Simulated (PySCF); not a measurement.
SO₃ (charge −1): single-point calculation

The run: single-point calculation of SO₃ (sulfur trioxide), charge −1, multiplicity 2. Method and program: SVWN5/6-311+G**, UKS (PySCF 2.14.0).

The geometry is that of the parent species in another charge or spin state. The geometry comes from this level: GFN2-xTB.

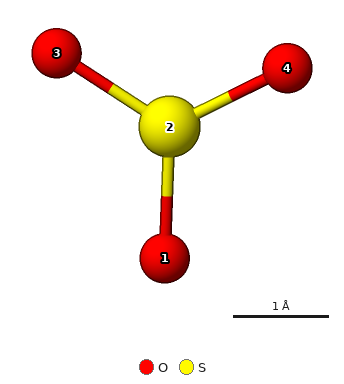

**Figure 1.** The input geometry (ball-and-stick view, seen at a tilt; atoms are numbered from 1 in the order of the input).

## Input (calc.py)
```python
from pyscf import gto, dft

molecule = gto.Mole()
molecule.atom = 'O -1.120230 -0.683760 0.536200; S 0.000050 -0.000150 -0.000380; O 1.307630 -0.327510 0.440320; O -0.187450 1.011420 -0.976150'
molecule.verbose = 3
molecule.max_memory = 1860
molecule.spin = 1
molecule.charge = -1
molecule.basis = '6-311+g**'
molecule.build()

myscf = dft.UKS(molecule, xc='svwn')
myscf.grids.level = 5
myscf.conv_tol = 1e-10
myscf.kernel()
if not myscf.converged:
    myscf = myscf.newton().run(myscf.mo_coeff, myscf.mo_occ)

e_tot = myscf.e_tot
print(f'total energy: {e_tot:.8f} hartree')
```

Hardware: 1 thread of Arm Neoverse V2, 24 GiB of memory available, shared host.

Launched with:
```bash
OMP_NUM_THREADS=1 python calc.py
```

## Log
```
WARN: HOMO -0.13557508173358 >= LUMO -0.13557508173358

converged SCF energy = -620.961292305769  <S^2> = 0.75100157  2S+1 = 2.0010013
total energy: -620.96129231 hartree
```

## Key numbers

```csv
quantity,value
outcome,converged
total energy,−620.961292 hartree
basis functions,96
⟨S²⟩,0.751
wall time,17 s
peak memory,0.33 GiB
```

## Notes

Further notes kept with the run: dipole of an ion depends on the origin.
